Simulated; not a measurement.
## Electronic structure of FGeH2OSb (SMILES [F][Ge-]1[OH+][SbH]1) in real space

Input file:

```
crystal:
  periodic: [false, false, false]
  atoms:
    - {symbol: F, position_ang: [0.098415, -3.442808, 0.422124]}
    - {symbol: Ge, position_ang: [0.594877, -2.576789, -1.090476]}
    - {symbol: O, position_ang: [0.822473, -0.829051, 0.019651]}
    - {symbol: Sb, position_ang: [-1.273898, -0.531615, -0.643654]}
    - {symbol: H, position_ang: [0.803341, -1.099748, 0.965833]}
    - {symbol: H, position_ang: [-0.661237, 0.461432, -1.941327]}
basis:
  gaussian:
    orbitals: def2-TZVPD
hamiltonian:
  xc: {name: PBE0}
output: {forces: true, orbitals: {seedname: orbitals}}
```

Launched as:

```sh
dft run input.yaml --threads 1 --pin off --max-ram 2610MiB --events-out events.jsonl --progress --plain --runs-dir runs
```

Geometry: BLYP-D3(BJ)/def2-SVP; core potentials replace the inner electrons of Sb.

Computed with isolated molecule in a Gaussian basis; Kohn-Sham density functional theory, functional PBE0.

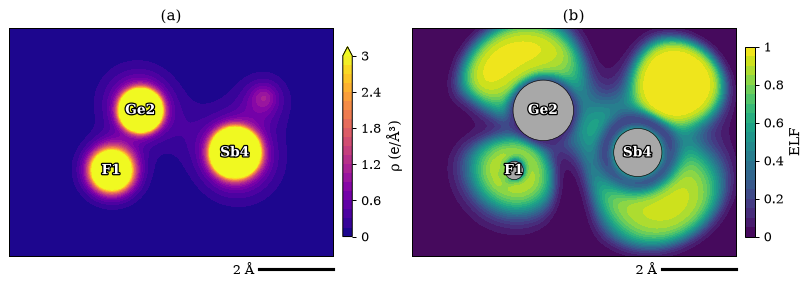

Figure 1. (a) electron density; (b) electron localisation function on the plane of atoms F1, Ge2 and Sb4. Grey discs cover the atomic cores in the ELF map.

Describe what can be read from this map.

Answer.
- Atoms in the plane: F, Ge and Sb.
- Ge–F (1.81 Å): the density is about 0.83 e/Å³ at the midpoint; the ELF peaks at about 0.80 in the valence shell of F, 0.5 Å from its nucleus, and is about 0.25 at the midpoint.
- Ge–Sb (2.81 Å): the density is about 0.32 e/Å³ at the midpoint; the ELF reaches about 0.55 near the midpoint.
- The ELF also peaks beside F1, away from the bonds: lone-pair regions.

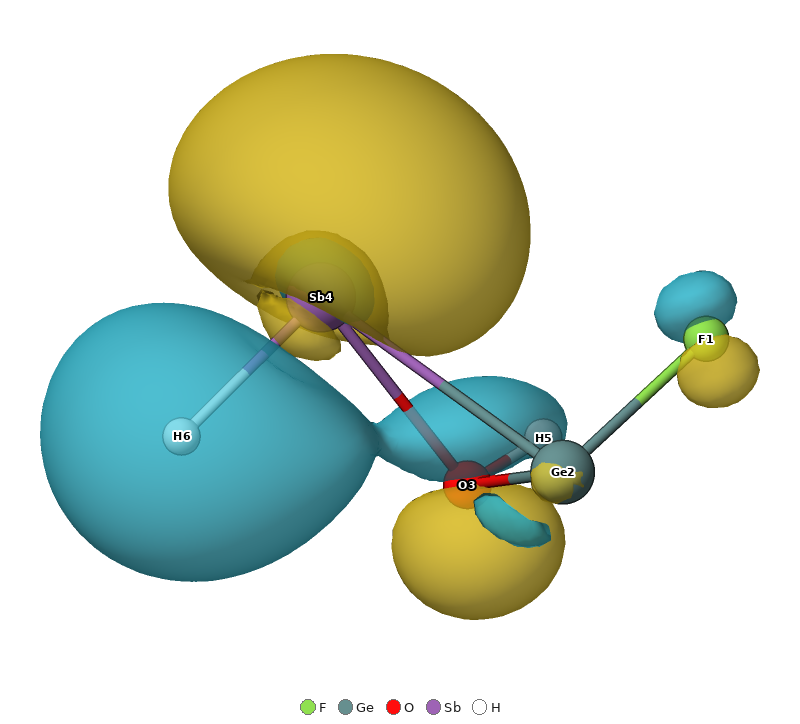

Figure 2. The HOMO−1 at ±0.08 Å⁻³ᐟ² (yellow and cyan are the two phases), seen from one side.

Describe this orbital and give its energy.

Answer. By Hirshfeld shares it lies mainly on Sb4 (about 60 %), H6 (about 25 %) and O3 (about 10 %). Its energy is −8.47 eV.

The run behind this (6 atoms in its input) took 16 s (wall time) on one thread of Intel Xeon Platinum 8259CL (Skylake/Cascade Lake). The host was shared, and the program was a development build.
